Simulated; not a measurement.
# OH on Al(100), bridge start, 2x2 cell: photoemission fingerprints

Wanted: core-level shifts and unfolded surface bands for OH on Al(100), bridge start, 2x2 cell.

Program: an electronic-structure code. Level of theory: DFT, PBE, plane-wave PAW, default files, scalar-relativistic. Results are calculated unless marked as measured.

## (1) The structure

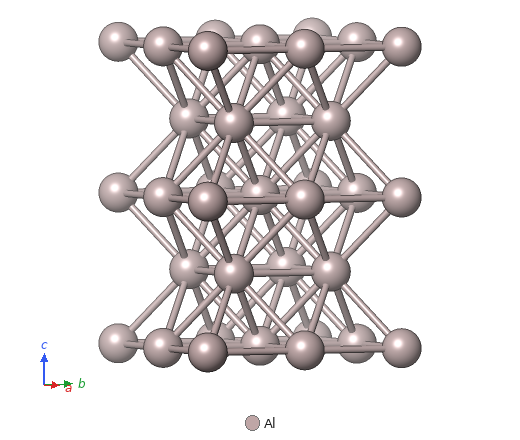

The starting structure, seen from the side, with the c axis up (aluminium light grey). 2×2×1 cells are drawn. Some periodic images of atoms are drawn too.

The cell holds 5 atoms: 5 Al. Cell: a = 2.857 Å, b = 2.857 Å, c = 23.080 Å, α = 90.0°, β = 90.0°, γ = 90.0°. It derives from Al. Vacuum lies along c.

## (2) The clean face

The clean face is the reference for what the added atoms change.

Contents of input.yaml:

```yaml
crystal:
  lattice:
    - [2.856711396, 0.0, 0.0]
    - [0.0, 2.856711396, 0.0]
    - [0.0, 0.0, 23.08]
  atoms:
    - { symbol: Al, position: [0.0, 0.0, 0.675043328] }
    - { symbol: Al, position: [0.5, 0.5, 0.587521664] }
    - { symbol: Al, position: [0.0, 0.0, 0.5] }
    - { symbol: Al, position: [0.5, 0.5, 0.412478336] }
    - { symbol: Al, position: [0.0, 0.0, 0.324956672] }
kpoints:
  mp_grid: { grid: [14, 14, 1] }
scf:
  occupations: { method: fermi_dirac, width: 0.05 }
  n_extra_bands: 12
hamiltonian:
  xc: pbe
  pseudopotentials: { kind: paw }
output:
  forces: true
  write_potential: true
  volumetric_format: []
  dos:
    projected: true
    de: 0.05
    e_range: [-30, 12]
    method: { smearing: { sigma: 0.1, scheme: gaussian } }
efield:
  axis: 3
  dipole_correction: true
relax:
  f_tol: 0.03
  max_steps: 50
  constraints: [{ sites: [2, 3, 4] }]
```

Command:

```
$ dft run input.yaml --threads 4 --pin off --max-ram 12288MiB --backend cpu --events-out ev --progress --plain --runs-dir out
```

Numbers of over 12 decimals in the logs are rounded to 6 here.

Log:

```text
scf.n_extra_bands = 12 over 8 filled bands (N_el = 15.0): the run solves 20 bands
Engine: dft, x86_64-unknown-linux-gnu
Pseudopotentials: kind: paw
Pseudopotential: Al, paw, valence charge 3, recommended cutoff 420 eV (normal), Al.paw
Functional definition: PBE
  parameter kappa = 0.804
  parameter beta = 0.066725
  exchange = pbe_x(kappa = kappa, mu = beta*pi^2/3)
  correlation = pbe_c(beta = beta)
Crystal: 5 atoms, lattice volume = 188.351 Å³
Basis set: ecut = 420 eV, 3697 PW (Γ), exchange–correlation on 40×40×320 points (8 copies of the dense FFT grid, shifted against one another)
Bands: 20, of which v1, the nominal top of the filled ones, is band 8 counted from 1 (7 counted from 0)
Symmetry: 8 space group operations
k-points: 36 of 196
Non-local potential: Al, projectors of the file, l = 0: 2, l = 1: 2, l = 2: 1
PAW form: soft (Blöchl's): semilocal exchange-correlation on the pseudo side does not see the compensation charge
PAW one-centre angular grid: Al, 110 points (default); XC on 64 Gauss nodes
Initial density: superposition of atomic densities (neutral atoms: chi_scale 0, normalization atom), corrected by the library's trained network
Initial wavefunctions: pseudopotential atomic-orbital guess
Functional: x = pbe(κ = 0.804, μ = 0.219515), c = pbe(β = 0.066725)
SCF iter   1: F=—  HF=-2686.563467 eV  |F-HF|=—  |Δ(HF+E_count)|=         —  Δρ=1.00e-3  dr2=5.78e-3  ethr=1.77e-3  p=0.000 e·Å  D=1.79e-14 V/Å  ΔV_dip=-0.00 eV  dr2_dipole=6.12e-7  V_vac-E_F(+/−)=4.17/4.17 eV  ⟨swp⟩=9.0  Hψ=5499  notcnv=0  defer=48
efield: sawtooth ramp at fractional position 0.9500 (placed from the atoms, in the widest stretch of the axis that holds none; the zero of the levels goes with the place), width 0.1000; the density the first Hamiltonian is built on has a dipole p = 0.000 e·Å; the dipole correction subtracts the counter field D = 1.79e-14 V/Å, which shifts the + side's vacuum level by -0.00 eV against the − side's; the planar-averaged density in the ramp window peaks in size at 1.2e-4 e/Å³
preconditioner: auto → LDOS  [metal: Δε(μ)=0.010 eV  Ē_g=8.641 eV  σ=0.050 eV  W_gap=0.05  n_scr=12 (ndim 8)  ℏωp=10.5 eV  f_vac=0.443  D(μ)=3.04/eV (n_scr^D=12)  β→1.0]
SCF iter   2: F=—  HF=-2686.563273 eV  |F-HF|=—  |Δ(HF+E_count)|=   1.95e-4  Δρ=3.86e-4  dr2=6.46e-4  ethr=3.85e-5  p=-0.000 e·Å  D=-7.04e-7 V/Å  ΔV_dip=0.00 eV  dr2_dipole=4.81e-7  V_vac-E_F(+/−)=4.29/4.29 eV  ⟨swp⟩=2.9  Hψ=1506  notcnv=0  defer=140
SCF iter   3: F=—  HF=-2686.563384 eV  |F-HF|=—  |Δ(HF+E_count)|=   1.11e-4  Δρ=1.05e-4  dr2=1.30e-4  ethr=4.31e-6  p=-0.000 e·Å  D=-2.58e-6 V/Å  ΔV_dip=0.00 eV  dr2_dipole=2.83e-8  V_vac-E_F(+/−)=4.29/4.29 eV  ⟨swp⟩=2.5  Hψ=892  notcnv=0  defer=140
iter 4 did not close the SCF: its close was put off for the readings that it lacked (scf_convergence_deferred on its scf_iter line)
SCF iter   4: F=-2686.563384 eV  HF=-2686.563380 eV  |F-HF|=4.02e-6  |Δ(HF+E_count)|=   3.75e-6  Δρ=3.29e-5  dr2=3.48e-6  ethr=8.69e-7  p=0.000 e·Å  D=7.80e-7 V/Å  ΔV_dip=-0.00 eV  dr2_dipole=1.31e-9  V_vac-E_F(+/−)=4.28/4.28 eV  ⟨swp⟩=2.3  Hψ=771  notcnv=0  defer=139
iter 5 did not close the SCF: its close was put off for the readings that it lacked (scf_convergence_deferred on its scf_iter line)
SCF iter   5: F=-2686.563385 eV  HF=-2686.563385 eV  |F-HF|=2.34e-7  |Δ(HF+E_count)|=   4.92e-6  Δρ=6.50e-6  dr2=1.37e-7  ethr=2.32e-8  p=0.000 e·Å  D=6.72e-8 V/Å  ΔV_dip=-0.00 eV  dr2_dipole=1.14e-10  V_vac-E_F(+/−)=4.28/4.28 eV  ⟨swp⟩=2.5  Hψ=993  notcnv=0  defer=139
SCF iter   6: F=-2686.563385 eV  HF=-2686.563385 eV  |F-HF|=5.95e-9  |Δ(HF+E_count)|=   2.63e-7  Δρ=1.50e-6  dr2=1.34e-8  ethr=9.15e-10  p=0.000 e·Å  D=3.14e-7 V/Å  ΔV_dip=-0.00 eV  dr2_dipole=5.64e-11  V_vac-E_F(+/−)=4.28/4.28 eV  ⟨swp⟩=13.4  Hψ=5204  notcnv=0
SCF 1 converged in 6 iterations: F = -2686.563385 eV  dr2 = 1.34e-8
  greatest PAW one-centre occupation: 0.476 electrons in one spin orbital (limit 2), on the Al atom at site 4 (counted from 0), in its partial waves of l = 0
relax step   1: F+E_penalty+E_count = -2686.56338523 eV  Δ(F+E_penalty+E_count) = +0.000e0 eV  max|allowed force component| = 7.741e-2 eV/Å  Δτ_max = 0.0000 Å  (6 SCF iters, dr2 threshold 2.25e-5 eV, accepted)
Initial density: handed on by an earlier stage of this run
Initial wavefunctions: those handed on with the density
iter 1 solved again at ethr=1.84e-4 eV; its pass at ethr=3.10e-3 eV (dr2=2.76e-2 eV) is discarded
SCF iter   1: F=—  HF=-2686.567429 eV  |F-HF|=—  |Δ(HF+E_count)|=         —  Δρ=9.74e-4  dr2=2.57e-2  ethr=1.84e-4  p=0.000 e·Å  D=3.10e-7 V/Å  ΔV_dip=-0.00 eV  dr2_dipole=6.62e-5  V_vac-E_F(+/−)=4.27/4.27 eV  ⟨swp⟩=2.0  Hψ=3077  notcnv=0  defer=165
efield: sawtooth ramp at fractional position 0.9500 (handed on by an earlier solve), width 0.1000; the density the first Hamiltonian is built on has a dipole p = 0.000 e·Å; the dipole correction subtracts the counter field D = 3.10e-7 V/Å, which shifts the + side's vacuum level by -0.00 eV against the − side's; the planar-averaged density in the ramp window peaks in size at 1.2e-6 e/Å³
preconditioner: auto → LDOS  [metal: Δε(μ)=0.017 eV  Ē_g=8.573 eV  σ=0.050 eV  W_gap=0.08  n_scr=12 (ndim 8)  ℏωp=10.5 eV  f_vac=0.437  D(μ)=3.34/eV (n_scr^D=12)  β→1.0]
SCF iter   2: F=—  HF=-2686.565454 eV  |F-HF|=—  |Δ(HF+E_count)|=   1.97e-3  Δρ=3.57e-4  dr2=1.93e-3  ethr=1.71e-4  p=0.000 e·Å  D=4.79e-4 V/Å  ΔV_dip=-0.01 eV  dr2_dipole=1.66e-4  V_vac-E_F(+/−)=4.28/4.29 eV  ⟨swp⟩=1.7  Hψ=616  notcnv=0  defer=165
SCF iter   3: F=—  HF=-2686.565228 eV  |F-HF|=—  |Δ(HF+E_count)|=   2.26e-4  Δρ=1.48e-4  dr2=2.77e-4  ethr=1.29e-5  p=0.001 e·Å  D=7.01e-4 V/Å  ΔV_dip=-0.02 eV  dr2_dipole=1.55e-5  V_vac-E_F(+/−)=4.27/4.29 eV  ⟨swp⟩=2.0  Hψ=888  notcnv=0  defer=165
SCF iter   4: F=—  HF=-2686.565211 eV  |F-HF|=—  |Δ(HF+E_count)|=   1.73e-5  Δρ=2.12e-5  dr2=3.01e-6  ethr=1.85e-6  p=0.001 e·Å  D=6.05e-4 V/Å  ΔV_dip=-0.01 eV  dr2_dipole=4.40e-8  V_vac-E_F(+/−)=4.27/4.29 eV  ⟨swp⟩=1.6  Hψ=613  notcnv=0  defer=165
SCF iter   5: F=—  HF=-2686.565542 eV  |F-HF|=—  |Δ(HF+E_count)|=   3.31e-4  Δρ=7.79e-6  dr2=4.04e-7  ethr=2.01e-8  p=0.001 e·Å  D=6.04e-4 V/Å  ΔV_dip=-0.01 eV  dr2_dipole=4.14e-8  V_vac-E_F(+/−)=4.27/4.29 eV  ⟨swp⟩=2.1  Hψ=932  notcnv=0  defer=165
SCF iter   6: F=-2686.565542 eV  HF=-2686.565542 eV  |F-HF|=7.32e-9  |Δ(HF+E_count)|=   1.49e-8  Δρ=1.95e-6  dr2=2.69e-8  ethr=6.67e-10  p=0.001 e·Å  D=6.12e-4 V/Å  ΔV_dip=-0.01 eV  dr2_dipole=1.06e-8  V_vac-E_F(+/−)=4.27/4.29 eV  ⟨swp⟩=15.1  Hψ=4861  notcnv=0
SCF 2 converged in 6 iterations: F = -2686.565542 eV  dr2 = 2.69e-8
  greatest PAW one-centre occupation: 0.477 electrons in one spin orbital (limit 2), on the Al atom at site 0 (counted from 0), in its partial waves of l = 0
relax step   2: F+E_penalty+E_count = -2686.56554158 eV  Δ(F+E_penalty+E_count) = -2.156e-3 eV  max|allowed force component| = 2.182e-2 eV/Å  Δτ_max = 0.0635 Å  (6 SCF iters, accepted)
NSCF: frozen V_eff on 36 k-points
the band table was solved once a step of the walk had ended and its energy, with any forces and stress, was formed, with the checks that follow a solve (6160 applications of the Hamiltonian). They found nothing against the state; the energy, forces and stress were not computed again (output.eigenvalues in the input reference)
WARN: The input density's exchange-correlation potential varies sharply where the density is thin. Do not read a vacuum level from v_tot or v_xc, or from such a field of the output density. On a cell that repeats whose density bears no net charge and no dipole along the vacuum's axis use v_es (v_loc + v_h of the components); under efield.dipole_correction with no amplitude use v_es + v_field, which holds any external [...]
SCF converged after 6 iterations
Free energy (F): -2686.565542 eV
Harris-Foulkes:  -2686.565542 eV  (|F-HF|=7.32e-9)
Internal energy: -2686.540505 eV  (E = F + TS)
E sigma→0 (E₀):  -2686.553023 eV
Entropy (-TS):   -0.025036 eV (-5.007 meV/atom)
Fermi energy:    1.121737 eV
Dipole field:    D = 0.000755 V/Å  (p = 0.000786 e·Å, saw-weighted, corrected)
Work function:   Φ+ = 4.2723 eV   Φ− = 4.2897 eV
Levels:          The Fermi level and band energies are counted from a zero that moves with the ramp; work functions are not
--- Per-component energies (eV) ---
  E_band       = -44.783108
  E_kinetic    = 108.490489
  E_local      = -2947.065142  (includes V_loc(G=0)·N_el)
  E_nonlocal   = 52.319272
  E_hartree    = 1450.174418
  E_xc         = -195.653782
  E_vxc        = -140.717444  (∫ρ·V_xc dr)
  E_paw        = -2336.479909  (= ΣΔE_a)
  E_vpaw       = -18.155421  (= ΣTr[D̂ρ^β])
  E_aug_tail   = -0.000011  (compensation charges beyond the density's cutoff)
  E_efield     = 0.000000  (sawtooth field / dipole correction)
  E_vefield    = -0.000208  (∫n·V_field dr)
  E_ewald      = 1181.674159
  E_smearing   = -0.025036  (= −TS)
  E_closure    = 0.000000  (closes the sum)
  Σ components = -2686.565542   (vs F -2686.565542, Δ=0.00e0)
--- Forces (eV/Å), atoms counted from 1 ---
  atom   1  Al    -0.00000000     0.00000000    -0.01418725
  atom   2  Al     0.00000000     0.00000000     0.02182274
  atom   3  Al     0.00000000     0.00000000     0.08292747
  atom   4  Al    -0.00000000    -0.00000000    -0.00649646
  atom   5  Al    -0.00000000    -0.00000000    -0.08409896
  max |Σ_I F_I| component: 3.25e-5 eV/Å
--- Band table (eV; the first three rows and the last of 36) ---
  k-point 0: bands = [... 4 lower, -2.8504, -0.9852, 2.0760, 4.1664, 5.0401, 6.1710, 6.3111, 6.7111, ... 8 higher]
  k-point 1: bands = [... 4 lower, -2.7607, -0.8995, 2.1603, 4.2520, 5.0173, 5.1425, 5.8641, 6.2814, ... 8 higher]
  k-point 2: bands = [... 4 lower, -2.4922, -0.6429, 2.3760, 3.0957, 3.8695, 4.5609, 5.2711, 5.4119, ... 8 higher]
  k-point 35: bands = [... 4 lower, -0.1533, -0.0682, 0.6085, 0.7750, 0.7750, 1.0606, 2.1221, 2.4564, ... 8 higher]
--- Relaxed structure (2 steps of the walk, 2 accepted, 0 SCFs on fresh bases) ---
  F+E_penalty+E_count = -2686.56554158 eV   max|allowed force component| = 2.182e-2 eV/Å
  atoms:
    - { symbol: Al, position: [4.3180449520819856e-18, 0.0, 0.677794] }
    - { symbol: Al, position: [0.5, 0.5, 0.588761] }
    - { symbol: Al, position: [0.0, 0.0, 0.500000] }
    - { symbol: Al, position: [0.5, 0.5, 0.412478] }
    - { symbol: Al, position: [0.0, 0.0, 0.324957] }
```

Run time: 3.1 s. Hardware: 4 threads of Intel Xeon 6975P-C (Granite Rapids), shared host; peak memory 0.53 GiB; 12 s of CPU time.

The steps of the relaxation:

```
step  energy less that of the first step (eV)  largest force component (eV/Å)
   1                                   0.0000                          0.0774
   2                                  -0.0022                          0.0218
```

Forces are held to the 8 operations that the run works with; a distortion that breaks them can't arise in this run.

The atoms that moved most (Å):

```
atom     dx     dy     dz  length
 Al1  0.000  0.000  0.063   0.063
 Al2  0.000  0.000  0.029   0.029
```

The relaxed structure:

```cif
data_structure
_symmetry_space_group_name_H-M 'P 1'
_symmetry_Int_Tables_number 1
_cell_length_a 2.8567
_cell_length_b 2.8567
_cell_length_c 23.0800
_cell_angle_alpha 90.000
_cell_angle_beta 90.000
_cell_angle_gamma 90.000
_cell_volume 188.35
loop_
_atom_site_label
_atom_site_type_symbol
_atom_site_fract_x
_atom_site_fract_y
_atom_site_fract_z
_atom_site_occupancy
Al1 Al 0.00000 0.00000 0.67779 1
Al2 Al 0.50000 0.50000 0.58876 1
Al3 Al 0.00000 0.00000 0.50000 1
Al4 Al 0.50000 0.50000 0.41248 1
Al5 Al 0.00000 0.00000 0.32496 1
```

Numbers from this step:

| Quantity | Value |
| --- | --- |
| free energy | -2686.5655 eV |
| energy at zero smearing | -2686.5530 eV |
| smearing term TS | 0.02504 eV |
| Fermi energy | 1.122 eV |
| symmetry operations | 8 |
| zero of energy | Fermi level |
| share of occupied states in no projected shell | 0.015 of the occupied states in the window |
| DOS at the Fermi level | 3.269 states/eV/cell |
| work function, upper face | 4.274 eV |
| work function, lower face | 4.288 eV |

The planar mean, electrostatic potential oscillates, so the rows of the table below give means over windows of 2.02 Å about each position, cut where the curve ends. Its maxima inside the range that stand out by 2 % of the span (Å: eV): 8.5: -2.07, 10.5: -2.07, 12.5: -1.86, 14.6: -1.86. Its minima: 7.5: -5.87, 9.5: -6.07, 11.5: -6.08, 13.6: -6.05, 15.6: -5.87.

From the Fermi level. The planar mean, electrostatic potential by z; means over each step:

| z (Å) | planar mean, electrostatic potential (eV) |
| --- | --- |
| 1.01 | 4.29 |
| 3.03 | 4.29 |
| 5.05 | 4.03 |
| 7.07 | -3.08 |
| 9.09 | -4.63 |
| 11.11 | -4.64 |
| 13.13 | -4.53 |
| 15.15 | -4.38 |
| 17.17 | 2.00 |
| 19.19 | 4.26 |
| 21.21 | 4.27 |

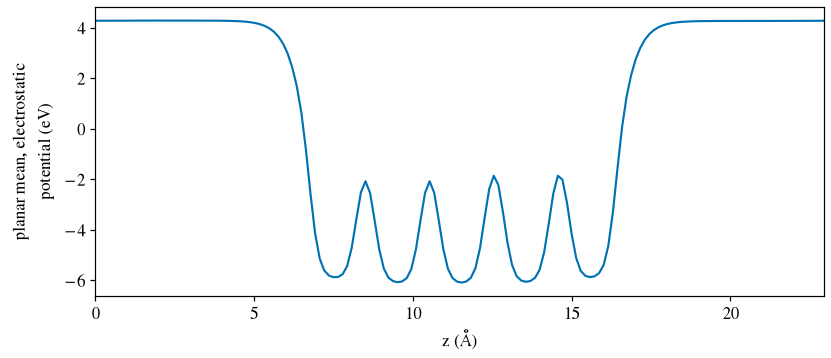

Planar mean, electrostatic potential against z.

The spectra weight each projected shell by its atomic cross section (Dirac–Hartree–Slater) and angular factor, for linear light with the analyser at 0° from the polarisation. Broadening, on top of any smearing of the DOS itself: a Gaussian of 0.35 eV and a Lorentzian of 0.05 eV plus 0.05 times the binding energy (full widths), Fermi edge at 20 K. Each atom is damped by exp[−depth/(λ cos θ)], θ = 30° from the normal, λ from the universal curve. Curves are cut 10 eV under the photon energy, above any shell that the free atom's threshold puts out of reach, or at the lower edge of the window: 11.2 eV at 21.2 eV, 12.5 eV at 40.8 eV, 12.5 eV at 250 eV, 12.5 eV at 1486.7 eV and 12.5 eV at 5950 eV. Dipole terms alone, which is rough above 3 keV; no background, satellites or final-state effects.

How the area divides among the shells (%):

```csv
shell,21.2 eV,40.8 eV,250 eV,1486.7 eV,5950 eV
Al 3s,81.7,53.8,54.4,87.3,97.2
Al 3p,18.3,46.2,45.6,12.7,2.8
```

At the Fermi level the DOS is 3.27 states/eV a cell, and on the broadened curves Al 3p holds 72 % of the total there.

(Continued in part 2 of 5.)

[Logs are printed without paths, hosts, clocks, repeated set-up lines and the standing remarks that a program may print on its own settings, such as how far it seeks lower states.]

[Hosts, paths, dates, database ids (printed as entryN), source tags and the programs' standing remarks are cut or masked in the printed files.]

[Maps of the electrostatic potential energy from the program leave out the sawtooth potential of an applied field or a dipole correction, so their vacuum need not be flat; work functions include it.]
